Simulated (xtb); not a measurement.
**Run report: BSi2H6OF, molecular dynamics (part 1 of 3)**

BSi2H6OF, computed with GFN-FF (xtb 6.7.1).

The geometry comes from this level: RDKit embedding + UFF.

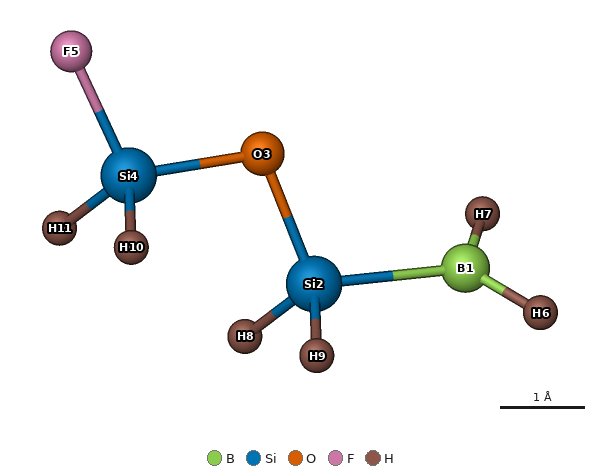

**Figure 1.** The input geometry (ball-and-stick view, seen at a tilt; atoms are numbered from 1 in the order of the input).

The input
```python
import subprocess
from rdkit import Chem
from rdkit.Chem import AllChem

mol = Chem.AddHs(Chem.MolFromSmiles("B[SiH2]O[SiH2]F"))
AllChem.EmbedMolecule(mol, randomSeed=618)
AllChem.UFFOptimizeMolecule(mol)
Chem.MolToXYZFile(mol, "embedded.xyz")
run = subprocess.run(["xtb", "embedded.xyz", "--gff", "--input", "xcontrol", "--omd"], capture_output=True, text=True)
print(run.stdout)
```

File xcontrol
```
$md
   temp=100
   time=0.2
   step=2
   dump=10
   hmass=4
   shake=2
   sccacc=5
$opt
   engine=lbfgs
$end
```

File embedded.xyz
```
11

B      2.381634    0.592453    0.431012
Si     0.652166    0.125017   -0.310262
O     -0.481881   -0.042275    0.972319
Si    -1.977557   -0.452999    0.228420
F     -3.155889   -0.638063    1.420041
H      3.310224   -0.115443    0.254228
H      2.504614    1.583654    1.061127
H      0.229912    1.195450   -1.228108
H      0.782819   -1.144058   -1.044445
H     -1.847460   -1.720248   -0.509206
H     -2.398583    0.616513   -0.691264
```

Machine: 1 thread of AMD EPYC (Zen 5), 16 GiB of memory available, shared host.

Command:
```bash
python job.py
```

The program's output
```
* xtb version 6.7.1
   ID    Z sym.   atoms
    1    5 B      1
    2   14 Si     2, 4
    3    8 O      3
    4    9 F      5
    5    1 H      6-11

           -------------------------------------------------
          |                Calculation Setup                |
           -------------------------------------------------

          program call               : xtb embedded.xyz --gff --input xcontrol --omd
          coordinate file            : embedded.xyz
          omp threads                :                     1

molecular fragmentation (1/2 indicates fragments):
11111111212
# atoms in fragment 1/2:     9     2
 fragment masses (1/2) :      106.01        2.02
CMA distance (Bohr)    :   2.452
constraining FC (au)   :  0.0500

          ==================== Thresholds ====================
          CN  :   150.00000
          rep :   500.00000
          disp:  2500.00000
          HB1 :   250.00000
          HB2 :   450.00000

          Pauling EN used:
          Z : 1  EN :  2.20
          Z : 5  EN :  2.04
          Z : 8  EN :  3.44
          Z : 9  EN :  3.98
          Z :14  EN :  1.90
          electric field strengths (au): 0.000

           -------------------------------------------------
          |           Force Field Initialization            |
           -------------------------------------------------

          distances ...
          ----------------------------------------
          generating topology and atomic info file ...
          pair mat ...
          computing topology distances matrix with Floyd-Warshall algo ...
          making topology EEQ charges ...
          #fragments for EEQ constrain: 1
          ----------------------------------------
          generating topology and atomic info file ...
          pair mat ...
          computing topology distances matrix with Floyd-Warshall algo ...
          making topology EEQ charges ...
          #fragments for EEQ constrain: 1
          rings ...
          # BATM   50
          # H in HB   6

  atom   neighbors  erfCN metchar sp-hybrid imet pi  qest     coordinates
    1  B       3    2.74   0.03         2    0    0  -0.081    4.500636    1.119574    0.814495
    2  Si      5    3.75   0.09         5    0    0   0.196    1.232415    0.236248   -0.586310
    3  O       2    1.91   0.00         3    0    0  -0.357   -0.910623   -0.079888    1.837417
    4  Si      5    3.76   0.09         5    0    0   0.358   -3.737041   -0.856044    0.431651
    5  F       1    0.98   0.00         0    0    0  -0.333   -5.963766   -1.205764    2.683489
    6  H       1    0.96   0.01         0    0    0   0.071    6.255417   -0.218156    0.480421
    7  H       1    0.96   0.01         0    0    0   0.071    4.733035    2.992672    2.005239
    8  H       1    0.96   0.01         0    0    0   0.024    0.434471    2.259073   -2.320788
    9  H       1    0.96   0.01         0    0    0   0.024    1.479314   -2.161956   -1.973715
   10  H       1    0.96   0.01         0    0    0   0.013   -3.491193   -3.250798   -0.962260
   11  H       1    0.96   0.01         0    0    0   0.013   -4.532665    1.165041   -1.306300

          #atoms :   11
          #bonds :   11
          #angl  :   24
          #tors  :   27
          #nmol  :   1
          #optfrag :   1
           -------------------------------------------------
          |                   G F N - F F                   |
          |          A general generic force-field          |
          |                  Version 1.0.3                  |
           -------------------------------------------------
          Number of HB bonds (bound hydrogen)     96
          Number of HB bonds (unbound hydrogen)   12
          Number of XB bonds                      0

 E+G (total)                   0 d,  0 h,  0 min,  0.000 sec
 distance/D3 list               ...        0 min,  0.000 sec (  1.025%)
 non bonded repulsion           ...        0 min,  0.000 sec ( 13.114%)
 dCN                            ...        0 min,  0.000 sec (  3.075%)
 EEQ energy and q               ...        0 min,  0.000 sec (  9.032%)
 D3                             ...        0 min,  0.000 sec ( 11.972%)
 EEQ gradient                   ...        0 min,  0.000 sec (  5.448%)
 bonds                          ...        0 min,  0.000 sec (  7.917%)
 bend and torsion               ...        0 min,  0.000 sec ( 14.538%)
 bonded ATM                     ...        0 min,  0.000 sec (  6.544%)
 HB/XB (incl list setup)        ...        0 min,  0.000 sec ( 19.677%)

         :::::::::::::::::::::::::::::::::::::::::::::::::::::
         ::                     SUMMARY                     ::
         :::::::::::::::::::::::::::::::::::::::::::::::::::::
         :: total energy              -1.286001267494 Eh    ::
         :: gradient norm              0.100981896063 Eh/a0 ::
         ::.................................................::
         :: bond energy               -1.244259512072 Eh    ::
         :: angle energy               0.009577299638 Eh    ::
         :: torsion energy             0.000086460202 Eh    ::
         :: repulsion energy           0.036249441679 Eh    ::
         :: electrostat energy        -0.082897547717 Eh    ::
         :: dispersion energy         -0.004749980237 Eh    ::
         :: HB energy                 -0.000000079682 Eh    ::
         :: XB energy                  0.000000000000 Eh    ::
         :: bonded atm energy         -0.000007349305 Eh    ::
         :: external energy            0.000000000000 Eh    ::
         :: add. restraining           0.000000000000 Eh    ::
         :: total charge               0.000000000000 e     ::
         :::::::::::::::::::::::::::::::::::::::::::::::::::::

      -----------------------------------------------------------
     |                       L-ANC optimizer                     |
      -----------------------------------------------------------
          low memory version by Sebastian Ehlert

          ...................................................
          :                      SETUP                      :
          :.................................................:
          :   energy convergence        0.5000000E-04 Eh    :
          :   grad. convergence         0.4000000E-02 Eh/a0 :
          :   optimization log               true           :
          :   writing optlog all                1     steps :
          :   Hessian reset                    20     steps :
          :   maximium step len.        1.0000000     a0    :
          :   LBFGS images                     20           :
          ...................................................
 * calculating model hessian...
Using GFN-FF Lindh-Hessian
 Shifting diagonal of input Hessian by    2.0000000000000000E-002
 Lowest  eigenvalues of input Hessian
    0.000000    0.000000    0.000000    0.000000    0.000000    0.000000
    0.000268    0.000558    0.001374    0.013649    0.021946    0.035675
    0.047057    0.051097    0.053879    0.065624    0.084713    0.095084
 Highest eigenvalues
    1.030360    1.047441    1.229329    1.327038    1.383062    1.639226

........................................................................
.............................. CYCLE    1 ..............................
........................................................................
     iter. time                 ...        0 min,  0.000 sec
 * total energy  :    -1.3005072 Eh     change       -0.1450595E-01 Eh
   gradient norm :     0.0543844 Eh/a0  converged?    E=F G=F D=F
   step length   :     0.3667023 a0

........................................................................
.............................. CYCLE    2 ..............................
........................................................................
     iter. time                 ...        0 min,  0.000 sec
 * total energy  :    -1.3060012 Eh     change       -0.5494003E-02 Eh
   gradient norm :     0.0258226 Eh/a0  converged?    E=F G=F D=F
   step length   :     0.5281605 a0

........................................................................
.............................. CYCLE    3 ..............................
........................................................................
     iter. time                 ...        0 min,  0.000 sec
 * total energy  :    -1.3066743 Eh     change       -0.6730438E-03 Eh
   gradient norm :     0.0085473 Eh/a0  converged?    E=F G=F D=F
   step length   :     0.1098963 a0

........................................................................
.............................. CYCLE    4 ..............................
........................................................................
     iter. time                 ...        0 min,  0.000 sec
 * total energy  :    -1.3070129 Eh     change       -0.3385991E-03 Eh
   gradient norm :     0.0055735 Eh/a0  converged?    E=F G=F D=F
   step length   :     0.0952410 a0

........................................................................
.............................. CYCLE    5 ..............................
........................................................................
     iter. time                 ...        0 min,  0.000 sec
 * total energy  :    -1.3073863 Eh     change       -0.3734350E-03 Eh
   gradient norm :     0.0140687 Eh/a0  converged?    E=F G=F D=F
   step length   :     0.2381838 a0

........................................................................
.............................. CYCLE    6 ..............................
........................................................................
     iter. time                 ...        0 min,  0.000 sec
 * total energy  :    -1.3075995 Eh     change       -0.2131831E-03 Eh
   gradient norm :     0.0091074 Eh/a0  converged?    E=F G=F D=F
   step length   :     0.0634455 a0

........................................................................
.............................. CYCLE    7 ..............................
........................................................................
     iter. time                 ...        0 min,  0.000 sec
 * total energy  :    -1.3077680 Eh     change       -0.1685578E-03 Eh
   gradient norm :     0.0058779 Eh/a0  converged?    E=F G=F D=F
   step length   :     0.1124485 a0

........................................................................
.............................. CYCLE    8 ..............................
........................................................................
     iter. time                 ...        0 min,  0.000 sec
 * total energy  :    -1.3078889 Eh     change       -0.1208637E-03 Eh
   gradient norm :     0.0032833 Eh/a0  converged?    E=F G=T D=F
   step length   :     0.1186327 a0

........................................................................
.............................. CYCLE    9 ..............................
........................................................................
     iter. time                 ...        0 min,  0.000 sec
 * total energy  :    -1.3079338 Eh     change       -0.4484984E-04 Eh
   gradient norm :     0.0028968 Eh/a0  converged?    E=T G=T D=F
   step length   :     0.0589703 a0

   *** GEOMETRY OPTIMIZATION CONVERGED AFTER 9 CYCLES ***

------------------------------------------------------------------------
 total energy gain   :        -0.0219325 Eh      -13.7628 kcal/mol
 total RMSD          :         0.3061893 a0        0.1620 Å
 total power (kW/mol):        -6.3981920 (step)********** (real)
```

The xtb run behind this (11 atoms in its input) took 0.2 s on one thread of AMD EPYC 9R45 (Zen 5). The machine was shared with other jobs.
